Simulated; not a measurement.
**CF2: geometry relaxation**

System: CF2.
Method: wB97X-V/def2-SVP, RKS.

Figures and captions count atoms from 1; the log counts them from 0 in places.

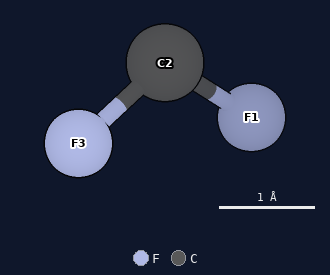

The starting structure (ball-and-stick view, seen at a tilt; atoms are numbered from 1 in the order of the input). Bond lengths as drawn: C–F 1.31 Å.

**Summary**

- outcome: converged
- total energy: −237.436028 hartree
- basis functions: 42
- largest force: 0.001 eV/Å
- SCF solution under orbital rotations: stable
- dipole moment: 0.76 D
- hardware: 1 thread of AMD EPYC (Zen 5), 64 GiB of memory available, shared host
- wall time: 5.4 s
- peak memory: 0.13 GiB

**Input file**
```yaml
crystal:
  periodic: [false, false, false]
  atoms:
    - symbol: F
      position_ang: [1.561030, -0.846020, 0.512950]
    - symbol: C
      position_ang: [0.322010, -0.468420, 0.723150]
    - symbol: F
      position_ang: [-0.464130, -1.481230, 1.002660]
basis:
  gaussian:
    orbitals: def2-SVP
hamiltonian:
  xc: {name: wB97X-V}
relax: {}
```

Command:
```bash
dft run molecule.yaml --threads 1 --pin off --max-ram 3480MiB --events-out events.jsonl --progress --plain --runs-dir runs
```

**Log**
```
The last accepted step is kept in runs//last_step.txt (removed where the run ends without a failure and the disk answers)
Functional definition: wB97X-V
  name "wB97X-V"
  parameter omega = 0.3/bohr
  parameter cx = 0.167
  parameter cx1 = 0.603
  parameter cx2 = 1.194
  parameter css0 = 0.556
  parameter css1 = -0.257
  parameter cos0 = 1.219
  parameter cos1 = -1.850
  parameter b = 6.0
  parameter c = 0.01
  exchange = spin_sum(e_x_unif_sr(omega)*poly(b97_u_x, 1 - cx, cx1, cx2)) + cx*exact_x_sr(omega) + exact_x_lr(omega)
  correlation = spin_sum(e_c_pw_same_spin*poly(b97_u_same, css0, css1))
      + integral(e_c_pw_opposite_spin*poly(b97_u_opposite, cos0, cos1)) + vv10(b, c)
445 factors; integrals over basis functions are off by at most 1.9e-4 eV
106 factors; integrals over basis functions are off by at most 6.7e-7 eV
mean field evaluation 1: about -6459.6047 eV, gradient 2.7e1 eV
mean field evaluation 2: about -6459.6437 eV, gradient 2.9e1 eV
mean field evaluation 4: about -6460.8175 eV, gradient 4.4e-1 eV
mean field evaluation 8: about -6460.8176 eV, gradient 4.1e-3 eV
mean field -6460.81755186 eV, -237.4306657314 hartree, gradient 1.5e-5 eV, S^2 0.000000; 0 other end points of the search recorded, 0 dependent functions left out
the calculation of the forces begins
reference -6460.81755120 eV, -237.4306657072 hartree; 12, 12 occupied and 30, 30 virtual orbitals, 445 factors
relax step   1: F+E_penalty+E_count = -6460.81755186 eV  Δ(F+E_penalty+E_count) = +0.000e0 eV  max|allowed force component| = 1.764e0 eV/Å  Δτ_max = 0.0000 Å  (26 SCF iters, accepted)
these checks for a lower state are left out or cut short: starts, cluster_reference, orbital_swaps, neighbouring_geometries, increment
445 factors; integrals over basis functions are off by at most 1.7e-4 eV
106 factors; integrals over basis functions are off by at most 6.5e-7 eV
mean field evaluation 16: about -6460.8783 eV, gradient 5.3e0 eV
mean field -6460.95783870 eV, -237.4358211778 hartree, gradient 7.8e-5 eV, S^2 0.000000; 0 other end points of the search recorded, 0 dependent functions left out
the calculation of the forces begins
reference -6460.95783805 eV, -237.4358211536 hartree; 12, 12 occupied and 30, 30 virtual orbitals, 445 factors
relax step   2: F+E_penalty+E_count = -6460.95783870 eV  Δ(F+E_penalty+E_count) = -1.403e-1 eV  max|allowed force component| = 4.900e-1 eV/Å  Δτ_max = 0.0541 Å  (25 SCF iters, accepted)
these checks for a lower state are left out or cut short: starts, cluster_reference, orbital_swaps, neighbouring_geometries, increment
445 factors; integrals over basis functions are off by at most 1.7e-4 eV
106 factors; integrals over basis functions are off by at most 6.5e-7 eV
mean field -6460.96335583 eV, -237.4360239287 hartree, gradient 3.5e-5 eV, S^2 0.000000; 0 other end points of the search recorded, 0 dependent functions left out
the calculation of the forces begins
reference -6460.96335517 eV, -237.4360239044 hartree; 12, 12 occupied and 30, 30 virtual orbitals, 445 factors
relax step   3: F+E_penalty+E_count = -6460.96335583 eV  Δ(F+E_penalty+E_count) = -5.517e-3 eV  max|allowed force component| = 9.116e-2 eV/Å  Δτ_max = 0.0129 Å  (25 SCF iters, accepted)
these checks for a lower state are left out or cut short: starts, cluster_reference, orbital_swaps, neighbouring_geometries, increment
445 factors; integrals over basis functions are off by at most 1.7e-4 eV
106 factors; integrals over basis functions are off by at most 6.5e-7 eV
mean field evaluation 32: about -6460.9635 eV, gradient 1.5e-5 eV
mean field -6460.96347305 eV, -237.4360282364 hartree, gradient 1.5e-5 eV, S^2 0.000000; 0 other end points of the search recorded, 0 dependent functions left out
the calculation of the forces begins
reference -6460.96347239 eV, -237.4360282121 hartree; 12, 12 occupied and 30, 30 virtual orbitals, 445 factors
relax step   4: F+E_penalty+E_count = -6460.96347305 eV  Δ(F+E_penalty+E_count) = -1.172e-4 eV  max|allowed force component| = 1.297e-2 eV/Å  Δτ_max = 0.0014 Å  (23 SCF iters, accepted)
these checks for a lower state are left out or cut short: starts, cluster_reference, orbital_swaps, neighbouring_geometries, increment
445 factors; integrals over basis functions are off by at most 1.7e-4 eV
106 factors; integrals over basis functions are off by at most 6.5e-7 eV
mean field -6460.96347496 eV, -237.4360283063 hartree, gradient 2.1e-5 eV, S^2 0.000000; 0 other end points of the search recorded, 0 dependent functions left out
the calculation of the forces begins
reference -6460.96347430 eV, -237.4360282820 hartree; 12, 12 occupied and 30, 30 virtual orbitals, 445 factors
relax step   5: F+E_penalty+E_count = -6460.96347496 eV  Δ(F+E_penalty+E_count) = -1.902e-6 eV  max|allowed force component| = 5.393e-4 eV/Å  Δτ_max = 0.0002 Å  (18 SCF iters, accepted)
```

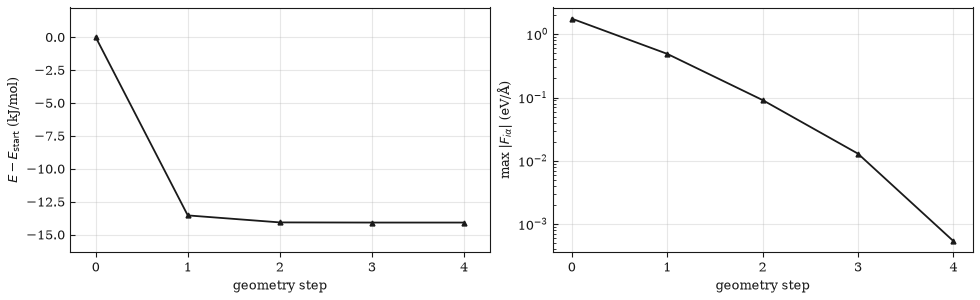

Progress of the relaxation, step by step (the first geometry is step 0 here and step 1 in the log).

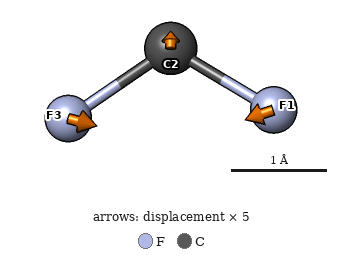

The starting structure with the displacements as orange arrows, magnified 5 times (ball-and-stick view, seen at a tilt). The two geometries are laid on each other by the best rigid fit. The energy falls by 14.1 kJ/mol in 4 geometry steps. Largest force component: 1.8 eV/Å at the start, 0.00054 eV/Å at the end. The largest moves after the best rigid fit, 0.066 Å, are those of F1 and F3. Largest moves by element: F 0.066 Å, C 0.040 Å. Distances before and after: C2–F3 1.312 → 1.297 Å. Among the angles that change: F1–C2–F3 112.2° → 104.7°. (Atoms are counted from 1 in the order of the input.)

```
445 factors; integrals over basis functions are off by at most 1.7e-4 eV
106 factors; integrals over basis functions are off by at most 6.5e-7 eV
mean field -6460.96347496 eV, -237.4360283063 hartree, gradient 2.1e-5 eV, S^2 0.000000; 1 other end points of the search recorded, 0 dependent functions left out
the calculation of the forces begins
reference -6460.96347430 eV, -237.4360282820 hartree; 12, 12 occupied and 30, 30 virtual orbitals, 445 factors
Total energy: -6460.96347430 eV, -237.4360282820 hartree
Atom 0 at     1.509088    -0.883291     0.527958 Å, force     0.000393    -0.000174    -0.000060 eV/Å
Atom 1 at     0.309611    -0.430351     0.721252 Å, force    -0.000176     0.000539    -0.000027 eV/Å
Atom 2 at    -0.399789    -1.482028     0.989549 Å, force    -0.000217    -0.000365     0.000087 eV/Å
Dipole moment:     0.048683    -0.149465     0.007451 e Å
```

**Trajectory as extended XYZ (Å, eV, eV/Å), 5 frames, from step=1 to step=5**
```
3
Properties=species:S:1:pos:R:3:forces:R:3 step=1 energy=-6460.81755
F     1.5610   -0.8460    0.5130   -1.4378  -1.0025   0.4120
C     0.3220   -0.4684    0.7231   -0.3260   1.0008  -0.0499
F    -0.4641   -1.4812    1.0027    1.7638   0.0017  -0.3621
3
Properties=species:S:1:pos:R:3:forces:R:3 step=2 energy=-6460.95784
F     1.5198   -0.8788    0.5252   -0.4900  -0.0537   0.1068
C     0.3103   -0.4325    0.7214    0.0591  -0.1815   0.0090
F    -0.4112   -1.4844    0.9922    0.4309   0.2352  -0.1159
3
Properties=species:S:1:pos:R:3:forces:R:3 step=3 energy=-6460.96336
F     1.5085   -0.8843    0.5282   -0.0119   0.0465  -0.0030
C     0.3091   -0.4288    0.7212    0.0297  -0.0912   0.0045
F    -0.3987   -1.4826    0.9894   -0.0178   0.0447  -0.0016
3
Properties=species:S:1:pos:R:3:forces:R:3 step=4 energy=-6460.96347
F     1.5091   -0.8834    0.5280   -0.0046   0.0057   0.0003
C     0.3095   -0.4302    0.7212    0.0042  -0.0130   0.0006
F    -0.3997   -1.4821    0.9895    0.0004   0.0073  -0.0009
3
Properties=species:S:1:pos:R:3:forces:R:3 step=5 energy=-6460.96347
F     1.5091   -0.8833    0.5280    0.0004  -0.0002  -0.0001
C     0.3096   -0.4304    0.7213   -0.0002   0.0005   0.0000
F    -0.3998   -1.4820    0.9895   -0.0002  -0.0004   0.0001
```

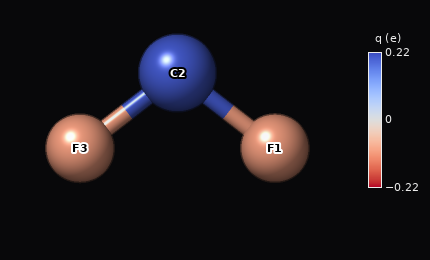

Mulliken charges, as the colour of each atom (ball-and-stick view, seen on its broad side; atoms are numbered from 1 in the order of the input). By element: F −0.10 and C +0.21 e.
